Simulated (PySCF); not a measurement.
**Run report: At⁻, atomic calculation**

System: At⁻, configuration 1s2 2s2 2p6 3s2 3p6 3d10 4s2 4p6 4d10 4f14 5s2 5p6 5d10 6s2 6p6, multiplicity 1.
Method: unrestricted PBE0, ANO-RCC-VTZP, spin-free X2C-1e, Gaussian nucleus (PySCF).

## Input
```python
from pyscf import gto, scf, dft, mp, cc
import basis_set_exchange as bse
mol = gto.M(atom="At 0 0 0", charge=-1, spin=0, symmetry="D2h",
            basis=gto.basis.parse(bse.get_basis("ANO-RCC-VTZP", elements=["At"], fmt="nwchem")),
            nucmod="G")
mf = dft.UKS(mol, xc="PBE0").sfx2c1e()
mf.irrep_nelec = {'Ag': (12, 12), 'B1g': (3, 3), 'B2g': (3, 3), 'B3g': (3, 3), 'Au': (1, 1), 'B1u': (7, 7), 'B2u': (7, 7), 'B3u': (7, 7)}
mf.kernel()
```

The script is an equivalent of what the driver set up; the driver started from orbitals of its own, so the log can be shorter than this script's would be, and it computed the properties (radii, ⟨L²⟩, response) afterwards. It held the occupations shell by shell, which the script's counts by irreducible representation don't always enforce.

## Output (extracts)
```
damping factor = 0
level_shift factor = 0
DIIS = <class 'pyscf.scf.diis.CDIIS'>
diis_start_cycle = 1
diis_space = 10
diis_damp = 0
SCF conv_tol = 1e-09
SCF conv_tol_grad = None
number electrons alpha = 43  beta = 43
XC functionals = PBE0
    C. Adamo and V. Barone.,  J. Chem. Phys. 110, 6158 (1999)
    M. Ernzerhof and G. E. Scuseria.,  J. Chem. Phys. 110, 5029 (1999)
cycle= 1 E= -22872.5612727686  delta_E= -0.00902  |g|= 0.0619  |ddm|= 0.0837
cycle= 2 E= -22872.56159217  delta_E= -0.000319  |g|= 0.0199  |ddm|= 0.0375
cycle= 3 E= -22872.5616784044  delta_E= -8.62e-05  |g|= 0.00452  |ddm|= 0.0178
cycle= 4 E= -22872.561686649  delta_E= -8.24e-06  |g|= 0.000835  |ddm|= 0.00397
cycle= 5 E= -22872.5616867283  delta_E= -7.93e-08  |g|= 8.96e-05  |ddm|= 0.000315
cycle= 6 E= -22872.5616867338  delta_E= -5.53e-09  |g|= 6.99e-07  |ddm|= 0.00011
cycle= 7 E= -22872.5616867338  delta_E= -2.55e-11  |g|= 8.9e-09  |ddm|= 8.54e-07
converged SCF energy = -22872.5616867338  <S^2> = 7.1054274e-15  2S+1 = 1
```

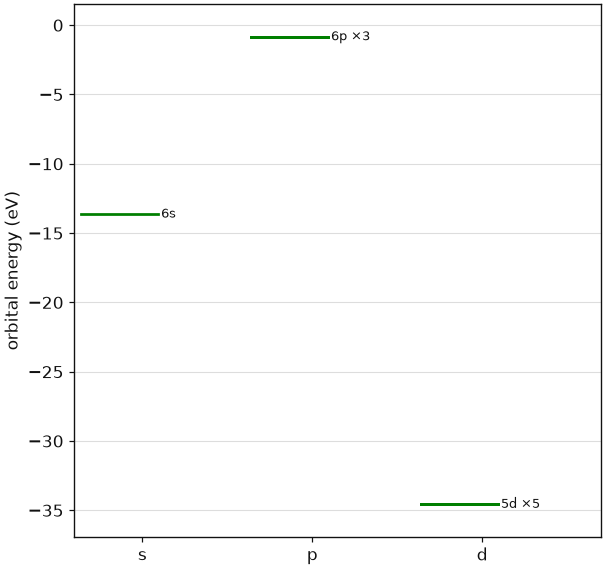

Fig. 1: Orbital energies of the mean field, from the top down to −34.5 eV, by angular momentum; ×n counts the orbitals under one label. The highest filled orbital is 6p at −0.849 eV, the lowest empty one p at 9.81 eV.

## Key numbers

- outcome: converged
- total energy: −22872.5617 hartree
- SCF iterations: 7
- hardware: 1 CPU thread, shared host
- CPU time: 7.3 s (integrals apart)
